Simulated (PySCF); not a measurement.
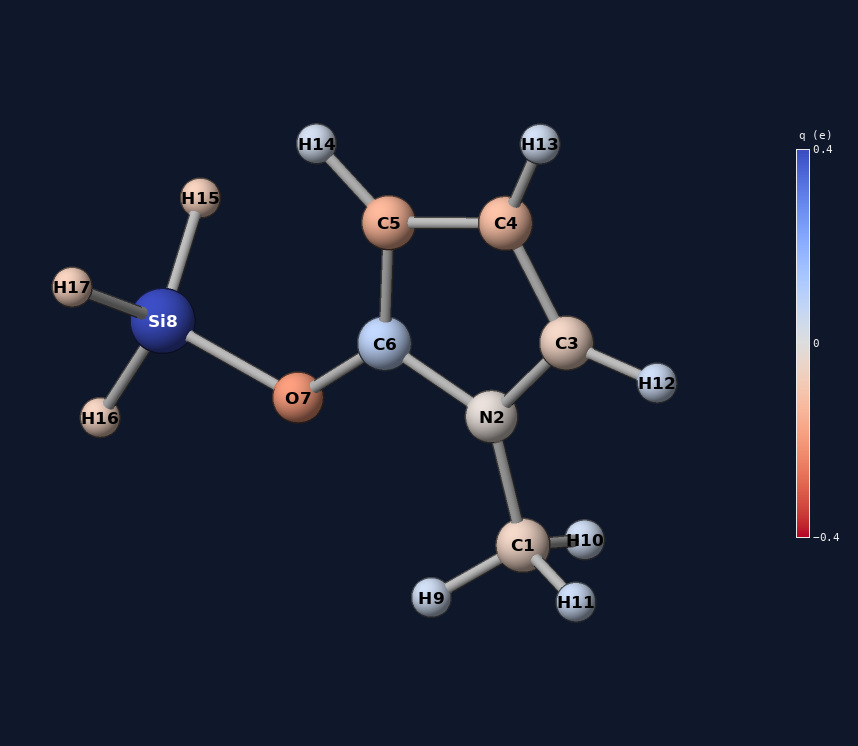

Atoms are coloured by their Hirshfeld charges. The computed structure is the end point of a PBE0-D3(BJ)/def2-SVP optimisation. No frequency run is at hand to confirm it as a minimum. Method: PBE0/pcSseg-1 in chloroform (IEF-PCM) (PySCF 2.14.0).

List the Hirshfeld charges.

| atom | value (e) |
| --- | --- |
| C1 | −0.05 |
| N2 | −0.02 |
| C3 | −0.06 |
| C4 | −0.12 |
| C5 | −0.14 |
| C6 | 0.09 |
| O7 | −0.20 |
| Si8 | 0.40 |
| H9 | 0.05 |
| H10 | 0.05 |
| H11 | 0.06 |
| H12 | 0.06 |
| H13 | 0.05 |
| H14 | 0.04 |
| H15 | −0.07 |
| H16 | −0.07 |
| H17 | −0.07 |

Time and hardware: the PBE0/pcSseg-1 NMR shielding run behind this (17 atoms in its input) took 86 s of wall time on one thread (processor not recorded).
